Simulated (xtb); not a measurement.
# GFN0-xTB run of doublet CuNH4O+

Aim: energy and forces of doublet CuNH4O+. 

The results are computed with xtb 6.7.1.

14 further runs of the same task are left out: 14 set aside as unsound or not needed.

**1. The molecule**

The species is CuNH4O+ (7 atoms), meant as a doublet with charge +1. As SMILES of the parent species, `[NH3+][Cu-][OH]`. Geometry: a GFN2-xTB relaxation, a rough one for these elements and not checked as a minimum. This is one conformer, not always the lowest. That shape belongs to the parent species and isn't relaxed for this state.

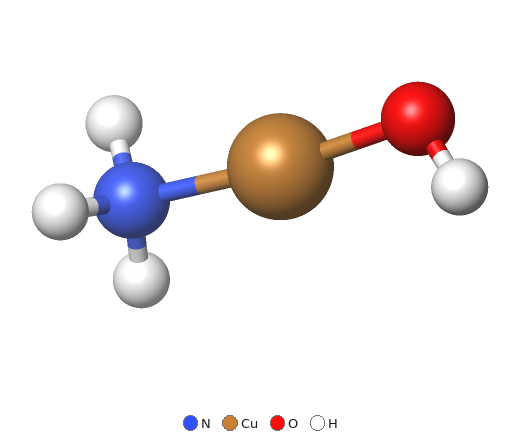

Viewed from a chosen angle; nitrogen blue, copper orange, oxygen red, hydrogen white.

**2. Energy and forces at GFN0-xTB**

input.inp

```
$chrg 1
$spin 1
$end
```

input.xyz

```xyz
7

N     -1.02371000     0.59994000    -0.18864000
Cu     0.58218000    -0.25497000     0.03991000
O      2.15629000    -0.93363000     0.13970000
H     -1.75806000    -0.08093000    -0.36369000
H     -0.91145000     1.21088000    -0.99327000
H     -1.23796000     1.14709000     0.64083000
H      2.19272000    -1.68837000     0.72516000
```

On the command line:

```console
$ xtb input.xyz --gfn 0 -I input.inp --json --grad --parallel 1 | tee xtb.out
```

Log:

```text
* xtb version 6.7.1
[...]
          :  # basis functions                  26          :
[...]
          :  # electrons                        25          :
[...]
 Zeroth order Hamiltonian       ...        0 min,  0.000 sec ( 20.382%)
[...]
         ::                     SUMMARY                     ::
         :::::::::::::::::::::::::::::::::::::::::::::::::::::
         :: total energy             -11.195204140131 Eh    ::
         :: gradient norm              0.033763527236 Eh/a0 ::
         :: HOMO-LUMO gap              4.867761246736 eV    ::
         ::.................................................::
         :: H0 energy                -12.553782578783 Eh    ::
         :: repulsion energy           0.087070710421 Eh    ::
         :: electrostat energy         1.272330605989 Eh    ::
         :: -> Gsolv                   0.000000000000 Eh    ::
         ::    -> Gsasa                0.000000000000 Eh    ::
         ::    -> Gshift               0.000000000000 Eh    ::
         :: dispersion energy         -0.000822877759 Eh    ::
         :: short-range corr.         -0.000000000000 Eh    ::
         :: add. restraining           0.000000000000 Eh    ::
         :: total charge               1.000000000000 e     ::
         :::::::::::::::::::::::::::::::::::::::::::::::::::::
[...]
        13        1.0188           -0.3841774             -10.4540 (HOMO)
        14                         -0.2052905              -5.5862 (LUMO)
[...]
     #   Z          covCN         q      C6AA      α(0)
     1   7 N        3.388    -1.270    66.642    12.224
     2  29 Cu       1.574     0.531   161.153    28.324
     3   8 O        1.568    -0.301    18.931     5.882
     4   1 H        0.860     0.533     0.298     0.855
     5   1 H        0.860     0.535     0.296     0.852
     6   1 H        0.860     0.534     0.297     0.853
     7   1 H        0.807     0.436     0.424     1.022
[...]
     #   Z sym  total        # sym  WBO       # sym  WBO       # sym  WBO
 ---------------------------------------------------------------------------
     1   7 N    3.577 --     4 H    0.967     6 H    0.967     5 H    0.966
                             2 Cu   0.641
     2  29 Cu   1.536 --     3 O    0.834     1 N    0.641
     3   8 O    1.847 --     7 H    0.976     2 Cu   0.834
     4   1 H    0.980 --     1 N    0.967
     5   1 H    0.981 --     1 N    0.966
     6   1 H    0.980 --     1 N    0.967
     7   1 H    0.993 --     3 O    0.976
 ---------------------------------------------------------------------------
[...]
          | TOTAL ENERGY              -11.195204140131 Eh   |
          | GRADIENT NORM               0.033763527236 Eh/α |
          | HOMO-LUMO GAP               4.867761246736 eV   |
           -------------------------------------------------
[...]
```

Standard error:

```text
normal termination of xtb
```

It took 0.03 s on 1 thread of Intel Xeon Platinum 8375C at 2.90GHz (Ice Lake), shared host.

**3. Summary of results**

At GFN0-xTB:

| quantity | value |
| --- | --- |
| total energy | -11.19520 Eh |
| HOMO energy (partly filled) | -10.45 eV |
| LUMO energy | -5.59 eV |
| dispersion energy | -2.16 kJ/mol |
| largest force on an atom | 0.928 eV/Å |
| mean polarisability (D4 model) | 50.0 bohr³ |
